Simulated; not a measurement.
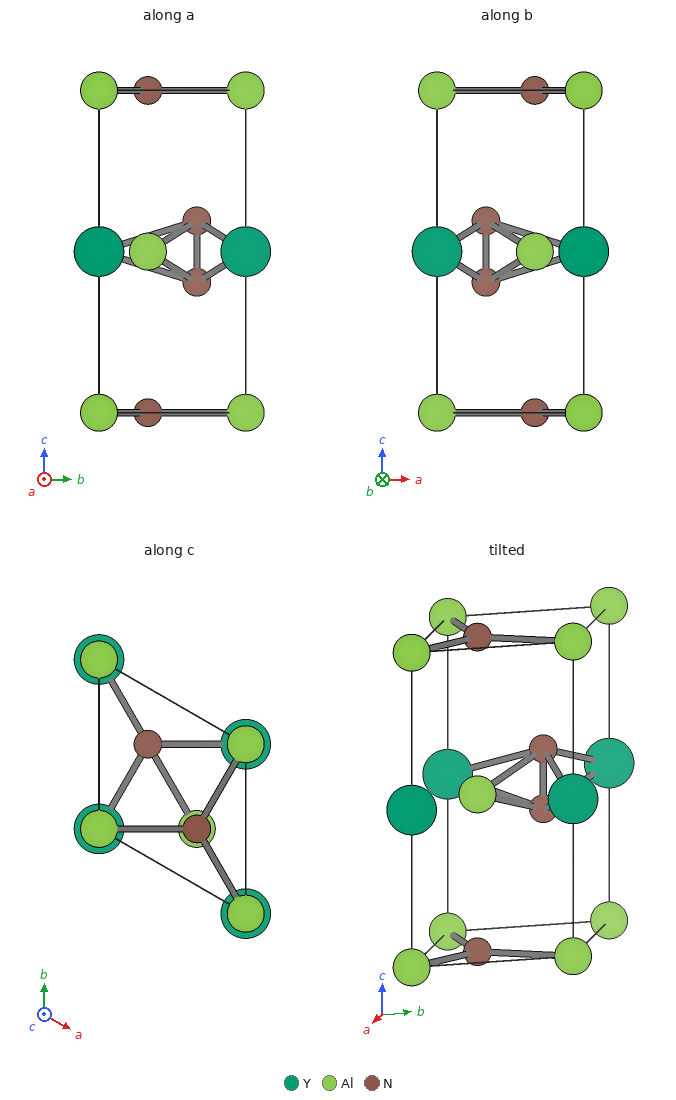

Ball-and-stick model, viewed along the a axis, along the b axis, along the c axis and slightly off an axis. The frame is the conventional unit cell; atoms at its boundary are shown with their periodic copies.

Lattice parameters: a = 4.062 Å, b = 4.062 Å, c = 7.727 Å, α = 90.00°, β = 90.00°, γ = 120.00°. Put a along x and b in the xy plane.

Q: Convert the drawing into a POSCAR file, with free fractional coordinates to two decimals.

A:
```
Y Al N
1.0
     4.062    0.000    0.000
    -2.031    3.518    0.000
     0.000    0.000    7.727
Y Al N
1 2 3
Direct
  0.00 0.00 0.50
  0.6667 0.3333 0.50
  0.00 0.00 0.00
  0.3333 0.6667 0.60
  0.3333 0.6667 0.40
  0.6667 0.3333 0.00
```

The structure was taken from a random cell made by a generator, so it need not be a real form of the compound. Earlier steps of the study may have refined or changed the cell and positions. It went into a calculation with the program.

Timing: the PBE single point behind this (12 atoms in its input) took 8.5 s of wall time on one thread of AMD EPYC 7R43 (Zen 3), with a peak memory of 0.47 GiB. The host was shared, so the time is rough. The program was a development build.
